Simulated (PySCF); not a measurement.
# CH₉NSi₃: NMR shifts at several levels of theory, part 2 of 2

PySCF 2.14.0. Atoms count from 0.

## 8. Nuclear shieldings: PBE0/cc-pVTZ

The job: settings as JSON, then the geometry in Å.

```
{"job": {"kind": "nmr", "xc": "PBE0", "basis": "cc-pVTZ", "pop": true}, "charge": 0, "multiplicity": 1}
N     -1.964716    -0.888652     1.013819
C     -1.179638    -1.357743     0.128036
Si    -0.013041    -0.126179    -0.735507
Si    -0.723430     1.978034     0.006403
Si     2.203693    -0.573130    -0.103789
H     -2.543866    -1.625308     1.435370
H     -1.148742    -2.435559    -0.138009
H     -0.121152    -0.298735    -2.221680
H     -2.165038     2.192679    -0.316584
H      0.081394     3.044824    -0.669915
H     -0.501448     2.088486     1.478267
H      2.579734    -1.985915    -0.424355
H      3.136821     0.345980    -0.826074
H      2.357915    -0.359275     1.368216
```

Level: GIAO PBE0/cc-pVTZ NMR shielding, non-relativistic, gas phase.

Log:

```text
coarse grid: 12600 points
cycle   1  E = -966.2569266821  dE = -4.618e-02  |g| = 3.273e-01  |ddm| = 6.630e+00
cycle   2  E = -966.2213214341  dE =  3.561e-02  |g| = 5.145e-01  |ddm| = 1.181e+00
cycle   3  E = -966.2809923589  dE = -5.967e-02  |g| = 8.662e-02  |ddm| = 7.396e-01
cycle   4  E = -966.2823772765  dE = -1.385e-03  |g| = 3.562e-02  |ddm| = 1.428e-01
cycle   5  E = -966.2826938274  dE = -3.166e-04  |g| = 5.455e-03  |ddm| = 5.792e-02
cycle   6  E = -966.2827025121  dE = -8.685e-06  |g| = 8.130e-04  |ddm| = 1.184e-02
final grid: 106328 points
cycle   7  E = -966.2952552825  dE = -2.537e-05  |g| = 5.295e-03  |ddm| = 5.791e-02
cycle   8  E = -966.2952501216  dE =  5.161e-06  |g| = 6.985e-03  |ddm| = 1.997e-02
cycle   9  E = -966.2952616036  dE = -1.148e-05  |g| = 1.145e-03  |ddm| = 1.141e-02
cycle  10  E = -966.2952618886  dE = -2.849e-07  |g| = 3.014e-04  |ddm| = 1.637e-03
cycle  11  E = -966.2952619097  dE = -2.114e-08  |g| = 4.944e-05  |ddm| = 4.073e-04
cycle  12  E = -966.2952619105  dE = -8.492e-10  |g| = 1.103e-05  |ddm| = 9.370e-05
converged SCF energy = -966.2952619105

GIAO shielding tensors (ppm)
atom      isotropic    diamagn.    paramagn.     s11        s22        s33       span
  0 N     -150.140     311.025    -461.165   -502.235   -176.558    228.374    730.609
  1 C       -7.404     247.059    -254.464   -101.284    -53.473    132.544    233.828
  2 Si     432.022     889.689    -457.667    377.567    429.854    488.647    111.080
  3 Si     461.917     886.601    -424.684    456.581    461.911    467.258     10.677
  4 Si     462.683     886.627    -423.944    453.818    465.461    468.771     14.953
  5 H       19.582      29.093      -9.511     11.310     23.390     24.045     12.735
  6 H       21.673      30.065      -8.392     19.823     21.182     24.012      4.189
  7 H       26.818      29.885      -3.067     24.429     24.907     31.117      6.688
  8 H       27.487      28.811      -1.325     24.575     25.085     32.800      8.225
  9 H       27.843      29.089      -1.246     24.840     25.894     32.793      7.953
 10 H       27.533      29.702      -2.169     24.853     25.544     32.203      7.349
 11 H       27.435      28.928      -1.493     24.394     25.161     32.750      8.357
 12 H       27.610      28.979      -1.369     24.681     25.593     32.556      7.875
 13 H       27.731      29.743      -2.011     24.599     26.121     32.474      7.875
```

Wall time 43 s (1 thread of Arm Neoverse V2, shared host); peak memory 1.1 GiB.

Key values: δ C1 194.7, N0 416.9, Si2 -72.0, Si3 -102.3, H5 11.71, H6 9.62 ppm (means over like atoms).

## 9. Nuclear shieldings: PBE0/aug-cc-pVDZ

The job, as its differences from that of step 8:

```diff
@@ -1,2 +1,2 @@
-{"job": {"kind": "nmr", "xc": "PBE0", "basis": "cc-pVTZ", "pop": true}, "charge": 0, "multiplicity": 1}
+{"job": {"kind": "nmr", "xc": "PBE0", "basis": "aug-cc-pVDZ", "pop": true}, "charge": 0, "multiplicity": 1}
 N     -1.964716    -0.888652     1.013819
```

With the program's defaults for keys left out, this is: GIAO PBE0/aug-cc-pVDZ NMR shielding, non-relativistic, gas phase.

Log:

```text
coarse grid: 12600 points
cycle   1  E = -966.1951111111  dE = -1.093e-03  |g| = 2.983e-01  |ddm| = 7.687e+00
cycle   2  E = -966.1574554070  dE =  3.766e-02  |g| = 5.039e-01  |ddm| = 1.266e+00
cycle   3  E = -966.2182263542  dE = -6.077e-02  |g| = 6.535e-02  |ddm| = 6.674e-01
cycle   4  E = -966.2190766672  dE = -8.503e-04  |g| = 3.003e-02  |ddm| = 1.502e-01
cycle   5  E = -966.2193198005  dE = -2.431e-04  |g| = 4.282e-03  |ddm| = 6.124e-02
cycle   6  E = -966.2193261596  dE = -6.359e-06  |g| = 6.551e-04  |ddm| = 1.237e-02
final grid: 106328 points
cycle   7  E = -966.2381613959  dE = -1.127e-05  |g| = 5.045e-03  |ddm| = 1.086e-01
cycle   8  E = -966.2381562767  dE =  5.119e-06  |g| = 6.760e-03  |ddm| = 2.131e-02
cycle   9  E = -966.2381680453  dE = -1.177e-05  |g| = 1.027e-03  |ddm| = 1.141e-02
cycle  10  E = -966.2381682981  dE = -2.529e-07  |g| = 2.304e-04  |ddm| = 1.662e-03
cycle  11  E = -966.2381683107  dE = -1.256e-08  |g| = 4.355e-05  |ddm| = 4.340e-04
cycle  12  E = -966.2381683114  dE = -7.465e-10  |g| = 1.002e-05  |ddm| = 1.471e-04
converged SCF energy = -966.2381683114

GIAO shielding tensors (ppm)
atom      isotropic    diamagn.    paramagn.     s11        s22        s33       span
  0 N     -117.845     300.773    -418.617   -442.589   -144.648    233.704    676.293
  1 C        4.527     240.636    -236.109    -84.696    -42.945    141.222    225.919
  2 Si     476.447     889.747    -413.301    426.391    477.323    525.626     99.236
  3 Si     513.435     893.044    -379.609    506.855    510.538    522.913     16.058
  4 Si     514.395     893.341    -378.946    502.636    512.631    527.918     25.282
  5 H       19.744      32.495     -12.751     12.013     23.342     23.876     11.863
  6 H       21.493      36.635     -15.142     19.630     21.008     23.841      4.212
  7 H       26.848      27.215      -0.367     24.390     24.800     31.353      6.963
  8 H       27.497      28.518      -1.021     24.465     24.994     33.032      8.567
  9 H       27.882      29.957      -2.074     24.780     25.839     33.028      8.248
 10 H       27.545      29.981      -2.436     24.719     25.466     32.450      7.731
 11 H       27.458      29.115      -1.657     24.328     25.064     32.980      8.651
 12 H       27.634      29.670      -2.036     24.576     25.533     32.793      8.217
 13 H       27.778      29.976      -2.198     24.500     26.082     32.752      8.253
```

Wall time 26 s (1 thread of Arm Neoverse V2, shared host); peak memory 0.99 GiB.

This run: δ C1 190.6, N0 387.7, Si2 -59.7, Si3 -97.2, H5 11.65, H6 9.90 ppm (means over like atoms).

## 10. Nuclear shieldings: PBE0/IGLO-III

The job, as its differences from that of step 9:

```diff
@@ -1,2 +1,2 @@
-{"job": {"kind": "nmr", "xc": "PBE0", "basis": "aug-cc-pVDZ", "pop": true}, "charge": 0, "multiplicity": 1}
+{"job": {"kind": "nmr", "xc": "PBE0", "basis": "IGLO-III", "pop": true}, "charge": 0, "multiplicity": 1}
 N     -1.964716    -0.888652     1.013819
```

Method: GIAO PBE0/IGLO-III NMR shielding, non-relativistic, gas phase.

Log:

```text
coarse grid: 12600 points
cycle   1  E = -966.2566719210  dE = -9.625e-02  |g| = 3.633e-01  |ddm| = 2.569e+00
cycle   2  E = -966.2198356746  dE =  3.684e-02  |g| = 5.257e-01  |ddm| = 6.545e-01
cycle   3  E = -966.2797369233  dE = -5.990e-02  |g| = 1.177e-01  |ddm| = 4.411e-01
cycle   4  E = -966.2823383214  dE = -2.601e-03  |g| = 3.668e-02  |ddm| = 6.337e-02
cycle   5  E = -966.2826567748  dE = -3.185e-04  |g| = 7.928e-03  |ddm| = 2.723e-02
cycle   6  E = -966.2826731544  dE = -1.638e-05  |g| = 8.927e-04  |ddm| = 7.368e-03
cycle   7  E = -966.2826733756  dE = -2.212e-07  |g| = 2.993e-04  |ddm| = 1.081e-03
final grid: 106328 points
cycle   8  E = -966.2932633943  dE = -6.318e-05  |g| = 5.386e-03  |ddm| = 2.755e-02
cycle   9  E = -966.2932582471  dE =  5.147e-06  |g| = 6.888e-03  |ddm| = 8.359e-03
cycle  10  E = -966.2932684829  dE = -1.024e-05  |g| = 1.493e-03  |ddm| = 5.170e-03
cycle  11  E = -966.2932689029  dE = -4.200e-07  |g| = 5.820e-04  |ddm| = 9.648e-04
cycle  12  E = -966.2932689823  dE = -7.935e-08  |g| = 9.134e-05  |ddm| = 3.545e-04
cycle  13  E = -966.2932689845  dE = -2.212e-09  |g| = 1.655e-05  |ddm| = 8.288e-05
cycle  14  E = -966.2932689846  dE = -6.708e-11  |g| = 2.707e-06  |ddm| = 1.389e-05
converged SCF energy = -966.2932689846

GIAO shielding tensors (ppm)
atom      isotropic    diamagn.    paramagn.     s11        s22        s33       span
  0 N     -160.122     321.254    -481.377   -517.311   -188.718    225.662    742.973
  1 C      -18.721     247.661    -266.382   -115.456    -68.463    127.757    243.214
  2 Si     415.783     890.267    -474.484    363.589    414.617    469.142    105.553
  3 Si     452.188     888.336    -436.148    445.641    453.031    457.891     12.250
  4 Si     452.485     888.384    -435.899    442.620    455.003    459.833     17.212
  5 H       19.828      28.169      -8.342     11.871     23.491     24.122     12.251
  6 H       21.737      28.897      -7.159     19.774     21.291     24.146      4.373
  7 H       26.797      30.254      -3.457     24.491     24.915     30.986      6.495
  8 H       27.460      29.000      -1.540     24.618     25.152     32.609      7.991
  9 H       27.776      29.239      -1.464     24.835     25.851     32.641      7.806
 10 H       27.493      29.644      -2.151     24.876     25.566     32.037      7.161
 11 H       27.413      28.996      -1.582     24.456     25.197     32.587      8.130
 12 H       27.564      29.167      -1.603     24.690     25.587     32.415      7.725
 13 H       27.701      29.580      -1.879     24.637     26.118     32.347      7.710
```

Wall time 42 s (1 thread of Arm Neoverse V2, shared host); peak memory 1.1 GiB.

This run: δ C1 202.5, N0 420.7, Si2 -70.4, Si3 -107.0, H5 11.55, H6 9.64 ppm (means over like atoms).

## 11. NMR shieldings: PBE0/pcSseg-0

The job, as its differences from that of step 10:

```diff
@@ -1,2 +1,2 @@
-{"job": {"kind": "nmr", "xc": "PBE0", "basis": "IGLO-III", "pop": true}, "charge": 0, "multiplicity": 1}
+{"job": {"kind": "nmr", "xc": "PBE0", "basis": "pcSseg-0", "pop": true}, "charge": 0, "multiplicity": 1}
 N     -1.964716    -0.888652     1.013819
```

With the program's defaults for keys left out, this is: GIAO PBE0/pcSseg-0 NMR shielding, non-relativistic, gas phase.

Log:

```text
coarse grid: 12600 points
cycle   1  E = -964.8264132046  dE = -6.943e-02  |g| = 2.823e-01  |ddm| = 3.602e+00
cycle   2  E = -964.7955753946  dE =  3.084e-02  |g| = 4.736e-01  |ddm| = 9.251e-01
cycle   3  E = -964.8485981980  dE = -5.302e-02  |g| = 6.348e-02  |ddm| = 5.625e-01
cycle   4  E = -964.8495149595  dE = -9.168e-04  |g| = 2.214e-02  |ddm| = 1.042e-01
cycle   5  E = -964.8496484590  dE = -1.335e-04  |g| = 3.450e-03  |ddm| = 3.088e-02
cycle   6  E = -964.8496514768  dE = -3.018e-06  |g| = 9.524e-04  |ddm| = 7.095e-03
final grid: 106328 points
cycle   7  E = -964.9506714917  dE = -8.471e-06  |g| = 3.124e-03  |ddm| = 1.828e-02
cycle   8  E = -964.9506713707  dE =  1.210e-07  |g| = 3.171e-03  |ddm| = 9.522e-03
cycle   9  E = -964.9506741501  dE = -2.779e-06  |g| = 2.336e-04  |ddm| = 5.185e-03
cycle  10  E = -964.9506741624  dE = -1.229e-08  |g| = 1.191e-04  |ddm| = 3.906e-04
cycle  11  E = -964.9506741653  dE = -2.865e-09  |g| = 4.489e-05  |ddm| = 1.623e-04
cycle  12  E = -964.9506741658  dE = -5.175e-10  |g| = 3.560e-06  |ddm| = 5.940e-05
converged SCF energy = -964.9506741658

GIAO shielding tensors (ppm)
atom      isotropic    diamagn.    paramagn.     s11        s22        s33       span
  0 N     -201.902     321.548    -523.450   -641.411   -186.887    222.593    864.004
  1 C       -4.957     262.688    -267.645   -103.604    -49.284    138.018    241.622
  2 Si     458.266     881.871    -423.604    379.974    447.238    547.586    167.612
  3 Si     498.931     879.610    -380.679    485.747    490.611    520.434     34.687
  4 Si     503.813     880.332    -376.519    487.126    498.738    525.573     38.447
  5 H       19.944      29.492      -9.548     11.946     22.725     25.160     13.214
  6 H       23.639      30.964      -7.326     21.534     23.237     26.145      4.611
  7 H       28.410      30.124      -1.715     25.646     25.980     33.604      7.958
  8 H       29.404      28.814       0.590     25.811     26.938     35.464      9.653
  9 H       29.840      29.110       0.730     26.096     27.873     35.551      9.456
 10 H       29.370      28.795       0.574     26.089     27.232     34.787      8.698
 11 H       29.240      29.279      -0.039     25.538     26.943     35.240      9.702
 12 H       29.551      29.187       0.364     25.947     27.408     35.299      9.351
 13 H       29.418      29.131       0.287     25.679     27.823     34.753      9.074
```

Wall time 6.2 s (1 thread of Arm Neoverse V2, shared host); peak memory 0.48 GiB.

Key values: δ C1 198.5, N0 467.9, Si2 -109.7, Si3 -152.9, H5 12.89, H6 9.19 ppm (means over like atoms).

## 12. NMR shieldings: PBE0/pcSseg-2

The job, as its differences from that of step 11:

```diff
@@ -1,2 +1,2 @@
-{"job": {"kind": "nmr", "xc": "PBE0", "basis": "pcSseg-0", "pop": true}, "charge": 0, "multiplicity": 1}
+{"job": {"kind": "nmr", "xc": "PBE0", "basis": "pcSseg-2", "pop": true}, "charge": 0, "multiplicity": 1}
 N     -1.964716    -0.888652     1.013819
```

With the program's defaults for keys left out, this is: GIAO PBE0/pcSseg-2 NMR shielding, non-relativistic, gas phase.

Log:

```text
coarse grid: 12600 points
cycle   1  E = -966.2693659180  dE = -6.416e-02  |g| = 3.348e-01  |ddm| = 2.679e+00
cycle   2  E = -966.2323647598  dE =  3.700e-02  |g| = 5.208e-01  |ddm| = 7.745e-01
cycle   3  E = -966.2933473537  dE = -6.098e-02  |g| = 9.265e-02  |ddm| = 5.106e-01
cycle   4  E = -966.2949502161  dE = -1.603e-03  |g| = 3.384e-02  |ddm| = 6.541e-02
cycle   5  E = -966.2952283764  dE = -2.782e-04  |g| = 6.621e-03  |ddm| = 2.977e-02
cycle   6  E = -966.2952399459  dE = -1.157e-05  |g| = 7.934e-04  |ddm| = 8.084e-03
cycle   7  E = -966.2952401162  dE = -1.704e-07  |g| = 2.565e-04  |ddm| = 1.153e-03
final grid: 106328 points
cycle   8  E = -966.3089006119  dE = -4.654e-05  |g| = 5.138e-03  |ddm| = 2.455e-02
cycle   9  E = -966.3088956452  dE =  4.967e-06  |g| = 6.746e-03  |ddm| = 8.987e-03
cycle  10  E = -966.3089058317  dE = -1.019e-05  |g| = 1.358e-03  |ddm| = 5.955e-03
cycle  11  E = -966.3089061918  dE = -3.601e-07  |g| = 5.003e-04  |ddm| = 1.079e-03
cycle  12  E = -966.3089062503  dE = -5.852e-08  |g| = 6.694e-05  |ddm| = 3.465e-04
cycle  13  E = -966.3089062515  dE = -1.115e-09  |g| = 1.488e-05  |ddm| = 9.960e-05
cycle  14  E = -966.3089062515  dE = -5.821e-11  |g| = 2.711e-06  |ddm| = 1.774e-05
converged SCF energy = -966.3089062515

GIAO shielding tensors (ppm)
atom      isotropic    diamagn.    paramagn.     s11        s22        s33       span
  0 N     -164.584     315.180    -479.764   -527.884   -192.317    226.449    754.333
  1 C      -19.287     253.478    -272.766   -116.546    -69.251    127.934    244.480
  2 Si     414.695     881.837    -467.141    361.185    412.913    469.988    108.803
  3 Si     448.637     879.878    -431.241    443.048    448.717    454.145     11.097
  4 Si     449.687     880.086    -430.398    440.527    451.964    456.571     16.044
  5 H       19.473      28.943      -9.470     11.275     23.225     23.919     12.645
  6 H       21.615      29.651      -8.037     19.769     21.023     24.052      4.283
  7 H       26.804      29.696      -2.892     24.408     24.920     31.084      6.676
  8 H       27.468      28.709      -1.241     24.493     25.196     32.717      8.225
  9 H       27.801      29.026      -1.225     24.758     25.898     32.746      7.988
 10 H       27.465      29.489      -2.024     24.764     25.545     32.086      7.322
 11 H       27.413      28.791      -1.378     24.286     25.254     32.700      8.414
 12 H       27.578      28.852      -1.274     24.611     25.611     32.510      7.899
 13 H       27.680      29.563      -1.883     24.528     26.133     32.378      7.850
```

Run time: 59 s. Hardware: 1 thread of Arm Neoverse V2, shared host; peak memory 1.4 GiB.

This run: δ C1 203.4, N0 426.3, Si2 -73.4, Si3 -107.9, H5 11.77, H6 9.63 ppm (means over like atoms).

## 13. Run by run: NMR shifts

Shifts (ppm) of some atoms, chosen among heavy atoms and hydrogens apart, means over like atoms, with basis size and wall time:

| run | C1 | H5 | H6 | H8 | N0 | Si2 | Si3 | functions | time |
| --- | --- | --- | --- | --- | --- | --- | --- | --- | --- |
| PBE0/6-31G* | 178.4 | 11.64 | 9.19 | 3.75 | 375.4 | -37.9 | -70.7 | 100 | 9.7 s |
| PBE0/6-311+G(2d,p) | 195.5 | 11.43 | 9.72 | 3.91 | 408.0 | -69.7 | -105.4 | 213 | 27 s |
| PBE0/def2-SVP | 184.9 | 11.91 | 8.91 | 3.61 | 400.9 | -66.5 | -99.8 | 127 | 11 s |
| PBE0/def2-TZVP | 196.7 | 11.52 | 9.63 | 3.91 | 417.1 | -73.2 | -107.9 | 227 | 31 s |
| PBE0/cc-pVDZ | 185.5 | 11.83 | 9.28 | 3.60 | 397.2 | -54.2 | -91.1 | 127 | 13 s |
| PBE0/cc-pVTZ | 194.7 | 11.71 | 9.62 | 3.68 | 416.9 | -72.0 | -102.3 | 288 | 43 s |
| PBE0/aug-cc-pVDZ | 190.6 | 11.65 | 9.90 | 3.76 | 387.7 | -59.7 | -97.2 | 208 | 26 s |
| PBE0/IGLO-III | 202.5 | 11.55 | 9.64 | 3.81 | 420.7 | -70.4 | -107.0 | 292 | 42 s |
| PBE0/pcSseg-0 | 198.5 | 12.89 | 9.19 | 3.36 | 467.9 | -109.7 | -152.9 | 75 | 6.2 s |
| PBE0/pcSseg-2 | 203.4 | 11.77 | 9.63 | 3.68 | 426.3 | -73.4 | -107.9 | 327 | 59 s |

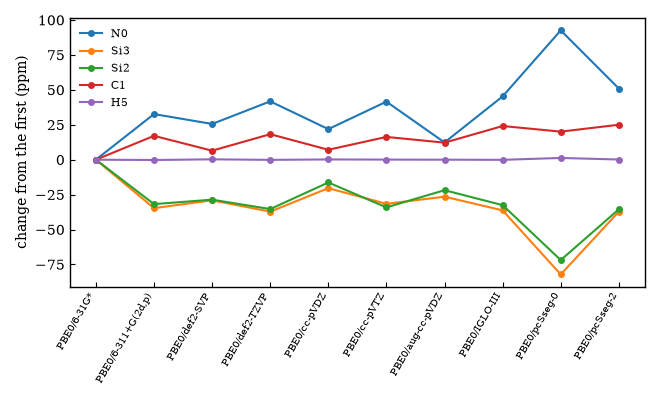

How five of the tabulated atoms move from run to run.

## 14. Outcome

What follows sums up all 2 parts.

| quantity | value |
| --- | --- |
| point group | C1 |
| rotational constants (main isotopes) | 2.45, 1.64, 1.13 GHz |
| 13C shifts against TMS (PBE0/6-31G*) | 178.4 ppm |
| 1H shifts against TMS (PBE0/6-31G*, means over atoms taken as alike) | 11.64, 9.19, 4.44, 3.75 ppm |
| 15N shifts against NH3 (PBE0/6-31G*) | 375.4 ppm |
| 29Si shifts against TMS (PBE0/6-31G*, means over atoms taken as alike) | -37.9, -70.7 ppm |
| range of the shift of N0 | 375.4 to 467.9 ppm |

What this shows: Single values in the summary come from the first sound run of each kind (PBE0/6-31G*), which need not be the best level. The start of the PBE0/def2-SVP relaxation was shaken at random by about 0.01 Å, so part of the energy gained, and of the first lengths quoted, undoes that. Over 11 steps the energy fell by 0.262 eV; of the close pairs, Si3–H9 changed most, 1.449 to 1.498 Å. No frequency check was run at this level, so the end point may be a saddle. At PBE0/6-31G*: The largest span, 677 ppm, is at N0, where the paramagnetic term is -433 ppm. Across the 10 runs the shift of N0 moves most, between 375.4 (PBE0/6-31G*) and 467.9 ppm (PBE0/pcSseg-0).
